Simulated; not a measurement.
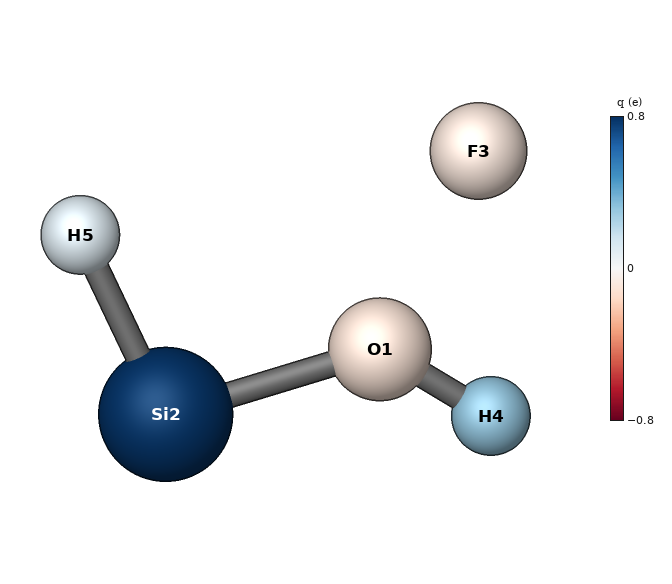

Atoms are coloured by their Mulliken charges. The species has charge +1 and is a spin singlet. Computed geometry: PBE-D4/def2-SVP optimisation. No frequency run is at hand to confirm it as a minimum. Properties computed with RKS PBE-D4/def2-SVP.

**Which atom carries the highest charge (most positive or least negative)?**

Si2 (0.78 e).

**And the lowest?**

O1 (−0.10 e).

List the Mulliken charges.

```json
{"atom": "O1", "value (e)": "−0.10"}
{"atom": "Si2", "value (e)": "0.78"}
{"atom": "F3", "value (e)": "−0.08"}
{"atom": "H4", "value (e)": "0.31"}
{"atom": "H5", "value (e)": "0.10"}
```

Mulliken values depend strongly on the basis set and can even reverse the polarity of a bond.

Timing: the run behind this (5 atoms in its input) took 6.5 s on 2 threads of Arm Neoverse V2. The host was shared with other jobs. The program was a development build.
